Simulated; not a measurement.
# Molecular dynamics of CH₇GaS (part 1 of 3)

System: CH₇GaS.
Method: RKS r2SCAN-D4/def2-SVP.

It belongs to a series of runs on one base structure; here: dynamics from the highest image of the converged band. Figures and captions count atoms from 1; the log counts them from 0 in places.

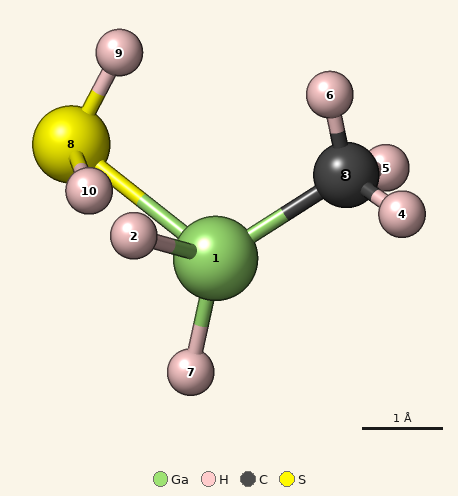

Figure 1. The input geometry (ball-and-stick view, seen at a tilt; atoms are numbered from 1 in the order of the input). Sticks mark near contacts.

Input file
```yaml
crystal:
  periodic: [false, false, false]
  atoms:
    - { symbol: Ga, position_ang: [-0.04956, 0.247858, -0.034916] }
    - { symbol: H, position_ang: [-0.003345, -0.277628, 1.607645] }
    - { symbol: C, position_ang: [1.719582, 0.075395, -0.851677] }
    - { symbol: H, position_ang: [1.905393, -0.970657, -1.143754] }
    - { symbol: H, position_ang: [1.78697, 0.698833, -1.75675] }
    - { symbol: H, position_ang: [2.512945, 0.382958, -0.154022] }
    - { symbol: H, position_ang: [-1.495632, 0.013549, -0.548751] }
    - { symbol: S, position_ang: [-0.171218, 2.390278, 1.250154] }
    - { symbol: H, position_ang: [1.171876, 2.498238, 1.36554] }
    - { symbol: H, position_ang: [-0.085913, 0.833976, 1.75933] }
basis:
  gaussian: { orbitals: def2-SVP }
hamiltonian:
  xc: r2scan
  dispersion: d4
md:
  timestep: 0.5
  n_steps: 200
  ensemble: nve
  temperature: 100.0
  initial_velocities: maxwell_boltzmann
  seed: 5151
```

Machine: 4 threads of Arm Neoverse V2, 24 GiB of memory available, shared host.

Launch command:
```bash
dft run input.yaml --threads 4 --pin off --max-ram 5120MiB --backend cpu --events-out ev --progress --plain --runs-dir out
```

The program's output
```
Engine: dft, aarch64-unknown-linux-gnu
Functional definition: r2SCAN
  parameter k0 = 0.174
  parameter k1 = 0.065
  parameter a1 = 4.9479
  exchange = r2scan_x(k0 = k0, k1 = k1, a1 = a1)
  correlation = r2scan_c
1124 factors; their error is unknown
mean field evaluation 1: about -64344.7462 eV, gradient 5.4e1 eV
mean field evaluation 2: about -64336.9776 eV, gradient 7.4e1 eV
mean field evaluation 4: about -64351.2695 eV, gradient 2.5e0 eV
mean field evaluation 8: about -64351.2355 eV, gradient 1.4e-1 eV
mean field evaluation 16: about -64351.2355 eV, gradient 5.2e-5 eV
mean field -64351.23554053 eV, -2364.8642872802 hartree, gradient 5.2e-5 eV, S^2 0.000000; 0 other end points of the search recorded, 0 dependent functions left out
the calculation of the forces begins
reference -64351.23555138 eV, -2364.8642876791 hartree; 30, 30 occupied and 69, 69 virtual orbitals, 1124 factors
md step     0: t =     0.00 fs  T =   100.0 K  F+E_penalty+E_count = -64351.28333349 eV  E_kin = 0.103408 eV  conserved = -64351.17992549 eV  (28 SCF iters)
these checks for a lower state are left out or cut short: starts, cluster_reference, orbital_swaps, neighbouring_geometries, increment
1124 factors; their error is unknown
mean field -64351.23390325 eV, -2364.8642271113 hartree, gradient 2.0e-5 eV, S^2 0.000000; 0 other end points of the search recorded, 0 dependent functions left out
the calculation of the forces begins
reference -64351.23391411 eV, -2364.8642275105 hartree; 30, 30 occupied and 69, 69 virtual orbitals, 1124 factors
md step     1: t =     0.50 fs  T =    98.4 K  F+E_penalty+E_count = -64351.28170423 eV  E_kin = 0.101804 eV  conserved = -64351.17989983 eV  (30 SCF iters)
[... from here on the SCF iterations and repeated set-up lines of each step are left out, up to the last step ...]
md step     2: t =     1.00 fs  T =    93.9 K  F+E_penalty+E_count = -64351.27690359 eV  E_kin = 0.097084 eV  conserved = -64351.17981946 eV  (30 SCF iters)
md step     3: t =     1.50 fs  T =    87.5 K  F+E_penalty+E_count = -64351.27021282 eV  E_kin = 0.090502 eV  conserved = -64351.17971050 eV  (30 SCF iters)
md step     4: t =     2.00 fs  T =    81.0 K  F+E_penalty+E_count = -64351.26335538 eV  E_kin = 0.083745 eV  conserved = -64351.17961000 eV  (30 SCF iters)
md step     5: t =     2.50 fs  T =    75.8 K  F+E_penalty+E_count = -64351.25792006 eV  E_kin = 0.078368 eV  conserved = -64351.17955191 eV  (31 SCF iters)
md step     6: t =     3.00 fs  T =    72.8 K  F+E_penalty+E_count = -64351.25483511 eV  E_kin = 0.075282 eV  conserved = -64351.17955320 eV  (29 SCF iters)
md step     7: t =     3.50 fs  T =    72.0 K  F+E_penalty+E_count = -64351.25410540 eV  E_kin = 0.074498 eV  conserved = -64351.17960711 eV  (29 SCF iters)
md step     8: t =     4.00 fs  T =    72.7 K  F+E_penalty+E_count = -64351.25491227 eV  E_kin = 0.075225 eV  conserved = -64351.17968765 eV  (30 SCF iters)
md step     9: t =     4.50 fs  T =    73.7 K  F+E_penalty+E_count = -64351.25601009 eV  E_kin = 0.076248 eV  conserved = -64351.17976231 eV  (30 SCF iters)
md step    10: t =     5.00 fs  T =    73.9 K  F+E_penalty+E_count = -64351.25623305 eV  E_kin = 0.076429 eV  conserved = -64351.17980445 eV  (29 SCF iters)
md step    11: t =     5.50 fs  T =    72.6 K  F+E_penalty+E_count = -64351.25491587 eV  E_kin = 0.075114 eV  conserved = -64351.17980154 eV  (29 SCF iters)
md step    12: t =     6.00 fs  T =    70.0 K  F+E_penalty+E_count = -64351.25209945 eV  E_kin = 0.072343 eV  conserved = -64351.17975650 eV  (29 SCF iters)
md step    13: t =     6.50 fs  T =    66.5 K  F+E_penalty+E_count = -64351.24849098 eV  E_kin = 0.068807 eV  conserved = -64351.17968447 eV  (29 SCF iters)
md step    14: t =     7.00 fs  T =    63.5 K  F+E_penalty+E_count = -64351.24522241 eV  E_kin = 0.065614 eV  conserved = -64351.17960834 eV  (29 SCF iters)
md step    15: t =     7.50 fs  T =    61.8 K  F+E_penalty+E_count = -64351.24348949 eV  E_kin = 0.063937 eV  conserved = -64351.17955212 eV  (30 SCF iters)
md step    16: t =     8.00 fs  T =    62.5 K  F+E_penalty+E_count = -64351.24417594 eV  E_kin = 0.064642 eV  conserved = -64351.17953362 eV  (30 SCF iters)
md step    17: t =     8.50 fs  T =    65.8 K  F+E_penalty+E_count = -64351.24757154 eV  E_kin = 0.068012 eV  conserved = -64351.17955943 eV  (30 SCF iters)
md step    18: t =     9.00 fs  T =    71.2 K  F+E_penalty+E_count = -64351.25326960 eV  E_kin = 0.073647 eV  conserved = -64351.17962255 eV  (28 SCF iters)
md step    19: t =     9.50 fs  T =    77.9 K  F+E_penalty+E_count = -64351.26028265 eV  E_kin = 0.080580 eV  conserved = -64351.17970291 eV  (29 SCF iters)
md step    20: t =    10.00 fs  T =    84.7 K  F+E_penalty+E_count = -64351.26735539 eV  E_kin = 0.087581 eV  conserved = -64351.17977439 eV  (29 SCF iters)
md step    21: t =    10.50 fs  T =    90.5 K  F+E_penalty+E_count = -64351.27338116 eV  E_kin = 0.093570 eV  conserved = -64351.17981140 eV  (29 SCF iters)
md step    22: t =    11.00 fs  T =    94.8 K  F+E_penalty+E_count = -64351.27779846 eV  E_kin = 0.098000 eV  conserved = -64351.17979857 eV  (29 SCF iters)
md step    23: t =    11.50 fs  T =    97.8 K  F+E_penalty+E_count = -64351.28082619 eV  E_kin = 0.101089 eV  conserved = -64351.17973709 eV  (30 SCF iters)
md step    24: t =    12.00 fs  T =   100.4 K  F+E_penalty+E_count = -64351.28343608 eV  E_kin = 0.103789 eV  conserved = -64351.17964729 eV  (29 SCF iters)
md step    25: t =    12.50 fs  T =   103.9 K  F+E_penalty+E_count = -64351.28703467 eV  E_kin = 0.107473 eV  conserved = -64351.17956209 eV  (29 SCF iters)
md step    26: t =    13.00 fs  T =   109.7 K  F+E_penalty+E_count = -64351.29294928 eV  E_kin = 0.113434 eV  conserved = -64351.17951497 eV  (30 SCF iters)
md step    27: t =    13.50 fs  T =   118.4 K  F+E_penalty+E_count = -64351.30191161 eV  E_kin = 0.122387 eV  conserved = -64351.17952510 eV  (28 SCF iters)
md step    28: t =    14.00 fs  T =   129.8 K  F+E_penalty+E_count = -64351.31376311 eV  E_kin = 0.134175 eV  conserved = -64351.17958836 eV  (29 SCF iters)
md step    29: t =    14.50 fs  T =   143.0 K  F+E_penalty+E_count = -64351.32751611 eV  E_kin = 0.147836 eV  conserved = -64351.17968028 eV  (29 SCF iters)
md step    30: t =    15.00 fs  T =   156.6 K  F+E_penalty+E_count = -64351.34173407 eV  E_kin = 0.161967 eV  conserved = -64351.17976674 eV  (28 SCF iters)
md step    31: t =    15.50 fs  T =   169.5 K  F+E_penalty+E_count = -64351.35505910 eV  E_kin = 0.175241 eV  conserved = -64351.17981855 eV  (29 SCF iters)
md step    32: t =    16.00 fs  T =   180.7 K  F+E_penalty+E_count = -64351.36667001 eV  E_kin = 0.186849 eV  conserved = -64351.17982085 eV  (30 SCF iters)
md step    33: t =    16.50 fs  T =   190.3 K  F+E_penalty+E_count = -64351.37651997 eV  E_kin = 0.196744 eV  conserved = -64351.17977606 eV  (29 SCF iters)
md step    34: t =    17.00 fs  T =   198.8 K  F+E_penalty+E_count = -64351.38530394 eV  E_kin = 0.205603 eV  conserved = -64351.17970091 eV  (28 SCF iters)
md step    35: t =    17.50 fs  T =   207.5 K  F+E_penalty+E_count = -64351.39419692 eV  E_kin = 0.214576 eV  conserved = -64351.17962079 eV  (29 SCF iters)
md step    36: t =    18.00 fs  T =   217.5 K  F+E_penalty+E_count = -64351.40445468 eV  E_kin = 0.224892 eV  conserved = -64351.17956240 eV  (29 SCF iters)
md step    37: t =    18.50 fs  T =   229.6 K  F+E_penalty+E_count = -64351.41699479 eV  E_kin = 0.237449 eV  conserved = -64351.17954567 eV  (28 SCF iters)
md step    38: t =    19.00 fs  T =   244.2 K  F+E_penalty+E_count = -64351.43208228 eV  E_kin = 0.252505 eV  conserved = -64351.17957775 eV  (29 SCF iters)
md step    39: t =    19.50 fs  T =   260.7 K  F+E_penalty+E_count = -64351.44921735 eV  E_kin = 0.269567 eV  conserved = -64351.17965049 eV  (29 SCF iters)
md step    40: t =    20.00 fs  T =   278.0 K  F+E_penalty+E_count = -64351.46726557 eV  E_kin = 0.287523 eV  conserved = -64351.17974254 eV  (29 SCF iters)
md step    41: t =    20.50 fs  T =   294.9 K  F+E_penalty+E_count = -64351.48480127 eV  E_kin = 0.304977 eV  conserved = -64351.17982430 eV  (29 SCF iters)
md step    42: t =    21.00 fs  T =   310.1 K  F+E_penalty+E_count = -64351.50056803 eV  E_kin = 0.320699 eV  conserved = -64351.17986914 eV  (29 SCF iters)
md step    43: t =    21.50 fs  T =   323.0 K  F+E_penalty+E_count = -64351.51389784 eV  E_kin = 0.334036 eV  conserved = -64351.17986163 eV  (28 SCF iters)
md step    44: t =    22.00 fs  T =   333.8 K  F+E_penalty+E_count = -64351.52494607 eV  E_kin = 0.345142 eV  conserved = -64351.17980449 eV  (29 SCF iters)
md step    45: t =    22.50 fs  T =   343.2 K  F+E_penalty+E_count = -64351.53464017 eV  E_kin = 0.354920 eV  conserved = -64351.17972049 eV  (28 SCF iters)
md step    46: t =    23.00 fs  T =   352.7 K  F+E_penalty+E_count = -64351.54432057 eV  E_kin = 0.364675 eV  conserved = -64351.17964569 eV  (29 SCF iters)
md step    47: t =    23.50 fs  T =   363.2 K  F+E_penalty+E_count = -64351.55518613 eV  E_kin = 0.375573 eV  conserved = -64351.17961354 eV  (28 SCF iters)
md step    48: t =    24.00 fs  T =   375.3 K  F+E_penalty+E_count = -64351.56777375 eV  E_kin = 0.388132 eV  conserved = -64351.17964125 eV  (28 SCF iters)
md step    49: t =    24.50 fs  T =   388.7 K  F+E_penalty+E_count = -64351.58169072 eV  E_kin = 0.401970 eV  conserved = -64351.17972081 eV  (29 SCF iters)
md step    50: t =    25.00 fs  T =   402.2 K  F+E_penalty+E_count = -64351.59573018 eV  E_kin = 0.415905 eV  conserved = -64351.17982513 eV  (29 SCF iters)
md step    51: t =    25.50 fs  T =   414.3 K  F+E_penalty+E_count = -64351.60830759 eV  E_kin = 0.428391 eV  conserved = -64351.17991673 eV  (28 SCF iters)
md step    52: t =    26.00 fs  T =   423.6 K  F+E_penalty+E_count = -64351.61803149 eV  E_kin = 0.438066 eV  conserved = -64351.17996570 eV  (29 SCF iters)
md step    53: t =    26.50 fs  T =   429.6 K  F+E_penalty+E_count = -64351.62416972 eV  E_kin = 0.444211 eV  conserved = -64351.17995880 eV  (28 SCF iters)
md step    54: t =    27.00 fs  T =   432.2 K  F+E_penalty+E_count = -64351.62686634 eV  E_kin = 0.446966 eV  conserved = -64351.17990017 eV  (28 SCF iters)
md step    55: t =    27.50 fs  T =   432.5 K  F+E_penalty+E_count = -64351.62707973 eV  E_kin = 0.447271 eV  conserved = -64351.17980855 eV  (29 SCF iters)
md step    56: t =    28.00 fs  T =   431.9 K  F+E_penalty+E_count = -64351.62629150 eV  E_kin = 0.446581 eV  conserved = -64351.17971060 eV  (29 SCF iters)
md step    57: t =    28.50 fs  T =   431.7 K  F+E_penalty+E_count = -64351.62608598 eV  E_kin = 0.446453 eV  conserved = -64351.17963310 eV  (29 SCF iters)
md step    58: t =    29.00 fs  T =   433.4 K  F+E_penalty+E_count = -64351.62771956 eV  E_kin = 0.448123 eV  conserved = -64351.17959699 eV  (28 SCF iters)
md step    59: t =    29.50 fs  T =   437.3 K  F+E_penalty+E_count = -64351.63178699 eV  E_kin = 0.452176 eV  conserved = -64351.17961127 eV  (27 SCF iters)
md step    60: t =    30.00 fs  T =   443.3 K  F+E_penalty+E_count = -64351.63807440 eV  E_kin = 0.458403 eV  conserved = -64351.17967152 eV  (28 SCF iters)
md step    61: t =    30.50 fs  T =   450.5 K  F+E_penalty+E_count = -64351.64563626 eV  E_kin = 0.465877 eV  conserved = -64351.17975942 eV  (29 SCF iters)
md step    62: t =    31.00 fs  T =   457.6 K  F+E_penalty+E_count = -64351.65308235 eV  E_kin = 0.473234 eV  conserved = -64351.17984858 eV  (29 SCF iters)
md step    63: t =    31.50 fs  T =   463.3 K  F+E_penalty+E_count = -64351.65899362 eV  E_kin = 0.479082 eV  conserved = -64351.17991173 eV  (28 SCF iters)
md step    64: t =    32.00 fs  T =   466.5 K  F+E_penalty+E_count = -64351.66235306 eV  E_kin = 0.482424 eV  conserved = -64351.17992858 eV  (30 SCF iters)
md step    65: t =    32.50 fs  T =   467.1 K  F+E_penalty+E_count = -64351.66286393 eV  E_kin = 0.482971 eV  conserved = -64351.17989260 eV  (29 SCF iters)
md step    66: t =    33.00 fs  T =   465.4 K  F+E_penalty+E_count = -64351.66104658 eV  E_kin = 0.481231 eV  conserved = -64351.17981558 eV  (28 SCF iters)
md step    67: t =    33.50 fs  T =   462.6 K  F+E_penalty+E_count = -64351.65805586 eV  E_kin = 0.478331 eV  conserved = -64351.17972449 eV  (28 SCF iters)
md step    68: t =    34.00 fs  T =   459.9 K  F+E_penalty+E_count = -64351.65526026 eV  E_kin = 0.475607 eV  conserved = -64351.17965316 eV  (28 SCF iters)
md step    69: t =    34.50 fs  T =   458.5 K  F+E_penalty+E_count = -64351.65372239 eV  E_kin = 0.474094 eV  conserved = -64351.17962806 eV  (28 SCF iters)
md step    70: t =    35.00 fs  T =   458.5 K  F+E_penalty+E_count = -64351.65379091 eV  E_kin = 0.474133 eV  conserved = -64351.17965760 eV  (28 SCF iters)
md step    71: t =    35.50 fs  T =   459.6 K  F+E_penalty+E_count = -64351.65497794 eV  E_kin = 0.475251 eV  conserved = -64351.17972742 eV  (29 SCF iters)
md step    72: t =    36.00 fs  T =   460.7 K  F+E_penalty+E_count = -64351.65617656 eV  E_kin = 0.476368 eV  conserved = -64351.17980852 eV  (29 SCF iters)
md step    73: t =    36.50 fs  T =   460.5 K  F+E_penalty+E_count = -64351.65611059 eV  E_kin = 0.476241 eV  conserved = -64351.17986952 eV  (29 SCF iters)
md step    74: t =    37.00 fs  T =   458.3 K  F+E_penalty+E_count = -64351.65382404 eV  E_kin = 0.473936 eV  conserved = -64351.17988853 eV  (29 SCF iters)
md step    75: t =    37.50 fs  T =   453.7 K  F+E_penalty+E_count = -64351.64902569 eV  E_kin = 0.469166 eV  conserved = -64351.17985947 eV  (29 SCF iters)
md step    76: t =    38.00 fs  T =   447.2 K  F+E_penalty+E_count = -64351.64218890 eV  E_kin = 0.462397 eV  conserved = -64351.17979188 eV  (29 SCF iters)
md step    77: t =    38.50 fs  T =   439.7 K  F+E_penalty+E_count = -64351.63440309 eV  E_kin = 0.454696 eV  conserved = -64351.17970673 eV  (28 SCF iters)
md step    78: t =    39.00 fs  T =   432.7 K  F+E_penalty+E_count = -64351.62704194 eV  E_kin = 0.447412 eV  conserved = -64351.17962995 eV  (29 SCF iters)
md step    79: t =    39.50 fs  T =   427.2 K  F+E_penalty+E_count = -64351.62135371 eV  E_kin = 0.441769 eV  conserved = -64351.17958477 eV  (29 SCF iters)
md step    80: t =    40.00 fs  T =   424.1 K  F+E_penalty+E_count = -64351.61809210 eV  E_kin = 0.438507 eV  conserved = -64351.17958535 eV  (29 SCF iters)
md step    81: t =    40.50 fs  T =   423.2 K  F+E_penalty+E_count = -64351.61729040 eV  E_kin = 0.437658 eV  conserved = -64351.17963263 eV  (28 SCF iters)
md step    82: t =    41.00 fs  T =   424.1 K  F+E_penalty+E_count = -64351.61824584 eV  E_kin = 0.438532 eV  conserved = -64351.17971380 eV  (28 SCF iters)
md step    83: t =    41.50 fs  T =   425.4 K  F+E_penalty+E_count = -64351.61972253 eV  E_kin = 0.439917 eV  conserved = -64351.17980557 eV  (28 SCF iters)
md step    84: t =    42.00 fs  T =   425.9 K  F+E_penalty+E_count = -64351.62031945 eV  E_kin = 0.440439 eV  conserved = -64351.17987998 eV  (28 SCF iters)
md step    85: t =    42.50 fs  T =   424.5 K  F+E_penalty+E_count = -64351.61890443 eV  E_kin = 0.438991 eV  conserved = -64351.17991331 eV  (29 SCF iters)
md step    86: t =    43.00 fs  T =   420.8 K  F+E_penalty+E_count = -64351.61498387 eV  E_kin = 0.435090 eV  conserved = -64351.17989345 eV  (29 SCF iters)
md step    87: t =    43.50 fs  T =   414.9 K  F+E_penalty+E_count = -64351.60888452 eV  E_kin = 0.429059 eV  conserved = -64351.17982586 eV  (29 SCF iters)
md step    88: t =    44.00 fs  T =   408.0 K  F+E_penalty+E_count = -64351.60165837 eV  E_kin = 0.421924 eV  conserved = -64351.17973452 eV  (28 SCF iters)
md step    89: t =    44.50 fs  T =   401.4 K  F+E_penalty+E_count = -64351.59470498 eV  E_kin = 0.415051 eV  conserved = -64351.17965445 eV  (29 SCF iters)
```

Time and hardware: the r2SCAN-D4/def2-SVP dynamics run behind this (10 atoms in its input) took 4.6 min of wall time on 4 threads of Arm Neoverse V2. The machine was shared with other jobs. The program was a development build.
